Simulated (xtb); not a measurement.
**C$_{3}$H$_{10}$BN: geometry relaxation (part 1 of 3)**

The run: geometry relaxation of C$_{3}$H$_{10}$BN. Method and program: GFN2-xTB (xtb 6.7.1).

The geometry comes from this level: GFN2-xTB.

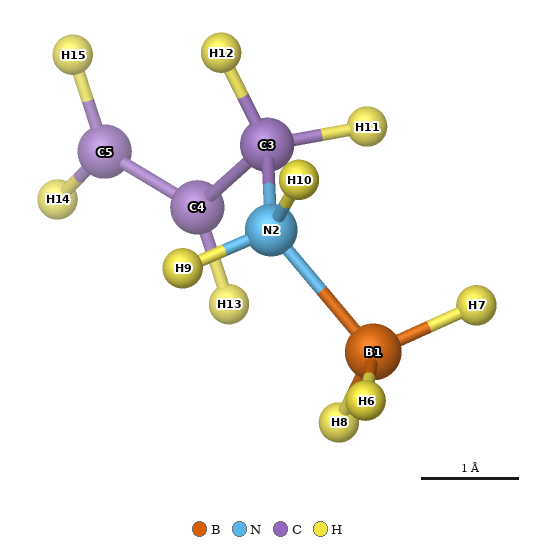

Fig. 1: The structure as given in the input (ball-and-stick view, seen at an oblique angle; atoms are numbered from 1 in the order of the input). Bond lengths as drawn: B–H 1.19 Å, B–N 1.65 Å, C–C 1.32 to 1.50 Å, C–H 1.08 to 1.10 Å, C–N 1.47 Å and H–N 1.01 to 1.02 Å.

The input (struc.xyz):
```
15

B     -0.23609    -2.02814     0.46737
N      0.63988    -0.65187     0.71941
C      0.70015     0.30811    -0.39185
C     -0.58623     1.06179    -0.51978
C     -0.66822     2.37458    -0.61763
H     -0.06013    -2.67635     1.45442
H      0.22961    -2.53493    -0.50617
H     -1.37567    -1.71369     0.33126
H      0.25513    -0.20844     1.54860
H      1.57060    -0.99113     0.93805
H      0.87134    -0.27100    -1.30482
H      1.53277     1.00994    -0.25552
H     -1.46860     0.43886    -0.52594
H     -1.61329     2.87853    -0.72077
H      0.20874     3.00375    -0.61662
```

File input.inp:
```
$chrg 0
$spin 0
$end
```

Command:
```bash
xtb struc.xyz --input input.inp --ohess vtight > run.log 2> xtb.err
```

Log:
```
* xtb version 6.7.1
   ID    Z sym.   atoms
    1    5 B      1
    2    7 N      2
    3    6 C      3-5
    4    1 H      6-15

           -------------------------------------------------
          |                Calculation Setup                |
           -------------------------------------------------

          program call               : xtb struc.xyz --input input.inp --ohess vtight
          coordinate file            : struc.xyz
          omp threads                :                     1

           -------------------------------------------------
          |                 G F N 2 - x T B                 |
           -------------------------------------------------

      * Hamiltonian:
        H0-scaling (s, p, d)           1.850000    2.230000    2.230000
        zeta-weighting                 0.500000
      * Dispersion:
        s8                             2.700000
        a1                             0.520000
        a2                             5.000000
        s9                             5.000000
      * Repulsion:
        kExp                           1.500000    1.000000
        rExp                           1.000000
      * Coulomb:
        alpha                          2.000000
        third order                    shell-resolved
        anisotropic                    true
        a3                             3.000000
        a5                             4.000000
        cn-shift                       1.200000
        cn-exp                         4.000000
        max-rad                        5.000000

          ...................................................
          :                      SETUP                      :
          :.................................................:
          :  # basis functions                  30          :
          :  # atomic orbitals                  30          :
          :  # shells                           20          :
          :  # electrons                        30          :
          :  max. iterations                   250          :
          :  Hamiltonian                  GFN2-xTB          :
          :  restarted?                      false          :
          :  GBSA solvation                  false          :
          :  PC potential                    false          :
          :  electronic temp.          300.0000000     K    :
          :  accuracy                    1.0000000          :
          :  -> integral cutoff          0.2500000E+02      :
          :  -> integral neglect         0.1000000E-07      :
          :  -> SCF convergence          0.1000000E-05 Eh   :
          :  -> wf. convergence          0.1000000E-03 e    :
          :  Broyden damping             0.4000000          :
          :  net charge                          0          :
          :  unpaired electrons                  0          :
          ...................................................

 iter      E             dE          RMSdq      gap      omega  full diag
   1    -15.7165274 -0.157165E+02  0.665E+00    5.44       0.0  T
   2    -15.8578450 -0.141318E+00  0.429E+00    5.21       1.0  T
   3    -15.8663003 -0.845531E-02  0.197E+00    3.90       1.0  T
   4    -15.8603568  0.594351E-02  0.118E+00    3.75       1.0  T
   5    -15.8723909 -0.120341E-01  0.325E-01    3.61       1.0  T
   6    -15.8724490 -0.581626E-04  0.108E-01    3.59       1.0  T
   7    -15.8725638 -0.114817E-03  0.217E-02    3.63       1.2  T
   8    -15.8725642 -0.401940E-06  0.604E-03    3.64       4.3  T
   9    -15.8725642  0.241834E-07  0.259E-03    3.64      10.0  T
  10    -15.8725643 -0.697667E-07  0.500E-04    3.64      51.7  T
  11    -15.8725643  0.556504E-09  0.271E-04    3.64      95.3  T

   *** convergence criteria satisfied after 11 iterations ***

         #    Occupation            Energy/Eh            Energy/eV
      -------------------------------------------------------------
         1        2.0000           -0.6725389             -18.3007
       ...           ...                  ...                  ...
         9        2.0000           -0.4834634             -13.1557
        10        2.0000           -0.4692632             -12.7693
        11        2.0000           -0.4499680             -12.2443
        12        2.0000           -0.4257418             -11.5850
        13        2.0000           -0.4110800             -11.1861
        14        2.0000           -0.3609024              -9.8207
        15        2.0000           -0.3592225              -9.7749 (HOMO)
        16                         -0.2254152              -6.1339 (LUMO)
        17                         -0.0150208              -0.4087
        18                          0.0721844               1.9642
        19                          0.0841995               2.2912
        20                          0.0980930               2.6692
       ...                                ...                  ...
        30                          0.6070869              16.5197
      -------------------------------------------------------------
                  HL-Gap            0.1338073 Eh            3.6411 eV
             Fermi-level           -0.2923189 Eh           -7.9544 eV

 SCC (total)                   0 d,  0 h,  0 min,  0.005 sec
 SCC setup                      ...        0 min,  0.000 sec (  1.599%)
 Dispersion                     ...        0 min,  0.000 sec (  1.173%)
 classical contributions        ...        0 min,  0.000 sec (  0.447%)
 integral evaluation            ...        0 min,  0.001 sec ( 12.617%)
 iterations                     ...        0 min,  0.003 sec ( 51.350%)
 molecular gradient             ...        0 min,  0.002 sec ( 30.834%)
 printout                       ...        0 min,  0.000 sec (  1.726%)

         :::::::::::::::::::::::::::::::::::::::::::::::::::::
         ::                     SUMMARY                     ::
         :::::::::::::::::::::::::::::::::::::::::::::::::::::
         :: total energy             -15.637600525540 Eh    ::
         :: gradient norm              0.000686275163 Eh/a0 ::
         :: HOMO-LUMO gap              3.641081960127 eV    ::
         ::.................................................::
         :: SCC energy               -15.872557238304 Eh    ::
         :: -> isotropic ES            0.047641433927 Eh    ::
         :: -> anisotropic ES          0.010395276973 Eh    ::
         :: -> anisotropic XC          0.011609343441 Eh    ::
         :: -> dispersion             -0.008596436908 Eh    ::
         :: repulsion energy           0.234956712765 Eh    ::
         :: add. restraining           0.000000000000 Eh    ::
         :: total charge              -0.000000000000 e     ::
         :::::::::::::::::::::::::::::::::::::::::::::::::::::

      -----------------------------------------------------------
     |                   =====================                   |
     |                        A N C O P T                        |
     |                   =====================                   |
     |               Approximate Normal Coordinate               |
     |                Rational Function Optimizer                |
      -----------------------------------------------------------
      -----------------------------------------------------------
     |                   =====================                   |
     |                        A N C O P T                        |
     |                   =====================                   |
     |               Approximate Normal Coordinate               |
     |                Rational Function Optimizer                |
      -----------------------------------------------------------

          ...................................................
          :                      SETUP                      :
          :.................................................:
          :   optimization level         verytight          :
          :   max. optcycles                   300          :
          :   ANC micro-cycles                  20          :
          :   degrees of freedom                39          :
          :.................................................:
          :   RF solver                   davidson          :
          :   write xtbopt.log                true          :
          :   linear?                        false          :
          :   energy convergence         0.1000000E-06 Eh   :
          :   grad. convergence          0.2000000E-03 Eh/α :
          :   maxmium RF displ.          1.0000000          :
          :   Hlow (freq-cutoff)         0.1000000E-01      :
          :   Hmax (freq-cutoff)         5.0000000          :
          :   S6 in model hess.         20.0000000          :
          ...................................................

generating ANC from exact Hessian ...
Using Lindh-Hessian (1995)
 Shifting diagonal of input Hessian by    7.5051766450927471E-003
 Lowest  eigenvalues of input Hessian
    0.000000    0.000000    0.000000    0.000000    0.000000    0.000000
    0.010000    0.010689    0.011704    0.017058    0.018211    0.026036
    0.027945    0.029937    0.036239    0.040283    0.051283    0.062289
 Highest eigenvalues
    1.154866    1.180894    1.382591    1.438544    1.531391    1.965916

........................................................................
.............................. CYCLE    1 ..............................
........................................................................

 iter      E             dE          RMSdq      gap      omega  full diag
   1    -15.8725643 -0.158726E+02  0.504E-05    3.64       0.0  T
   2    -15.8725643 -0.243858E-10  0.212E-05    3.64    1218.7  T
   3    -15.8725643 -0.216893E-11  0.111E-05    3.64    2326.7  T
     SCC iter.                  ...        0 min,  0.001 sec
     gradient                   ...        0 min,  0.002 sec
 * total energy  :   -15.6376005 Eh     change       -0.1019469E-08 Eh
   gradient norm :     0.0006867 Eh/α   predicted     0.0000000E+00 (-100.00%)
   displ. norm   :     0.0051018 α      lambda       -0.1010137E-05
   maximum displ.:     0.0025754 α      in ANC's #5, #11, #9, ...

........................................................................
.............................. CYCLE    2 ..............................
........................................................................

 iter      E             dE          RMSdq      gap      omega  full diag
   1    -15.8727151 -0.158727E+02  0.550E-03    3.64       0.0  T
   2    -15.8727151 -0.328190E-08  0.331E-03    3.64       7.8  T
   3    -15.8727151  0.275678E-08  0.582E-04    3.64      44.3  T
   4    -15.8727151 -0.348377E-08  0.182E-04    3.64     141.9  T
     SCC iter.                  ...        0 min,  0.001 sec
     gradient                   ...        0 min,  0.002 sec
 * total energy  :   -15.6376010 Eh     change       -0.4782087E-06 Eh
   gradient norm :     0.0002128 Eh/α   predicted    -0.5036297E-06 (   5.32%)
   displ. norm   :     0.0038950 α      lambda       -0.2959816E-06
   maximum displ.:     0.0023748 α      in ANC's #2, #4, #11, ...

........................................................................
.............................. CYCLE    3 ..............................
........................................................................

 iter      E             dE          RMSdq      gap      omega  full diag
   1    -15.8727353 -0.158727E+02  0.393E-03    3.64       0.0  T
   2    -15.8727353 -0.129505E-08  0.238E-03    3.64      10.8  T
   3    -15.8727353  0.685619E-09  0.332E-04    3.64      77.8  T
   4    -15.8727353 -0.102152E-08  0.118E-04    3.64     218.1  T
     SCC iter.                  ...        0 min,  0.001 sec
     gradient                   ...        0 min,  0.002 sec
 * total energy  :   -15.6376011 Eh     change       -0.9213465E-07 Eh
   gradient norm :     0.0001972 Eh/α   predicted    -0.1491087E-06 (  61.84%)
   displ. norm   :     0.0017887 α      lambda       -0.1472673E-06
   maximum displ.:     0.0011531 α      in ANC's #11, #2, #5, ...

   *** GEOMETRY OPTIMIZATION CONVERGED AFTER 3 ITERATIONS ***

------------------------------------------------------------------------
 total energy gain   :        -0.0000006 Eh       -0.0004 kcal/mol
 total RMSD          :         0.0016806 a0        0.0009 Å
 total power (kW/mol):        -0.0005000 (step)   -0.1113 (real)
------------------------------------------------------------------------

 ANCopt (total)                0 d,  0 h,  0 min,  0.013 sec
 optimizer setup                ...        0 min,  0.000 sec (  0.411%)
 model hessian                  ...        0 min,  0.002 sec ( 17.937%)
 ANC generation                 ...        0 min,  0.000 sec (  1.904%)
 coordinate transformation      ...        0 min,  0.000 sec (  0.175%)
 single point calculation       ...        0 min,  0.010 sec ( 73.351%)
 optimization log               ...        0 min,  0.000 sec (  1.048%)
 hessian update                 ...        0 min,  0.000 sec (  0.134%)
 rational function              ...        0 min,  0.000 sec (  2.177%)
```

Run time: the xtb run behind this (15 atoms in its input) needed 0.37 s of wall time on one thread of AMD EPYC 9R45 (Zen 5). The host was shared with other jobs, which can slow a run.
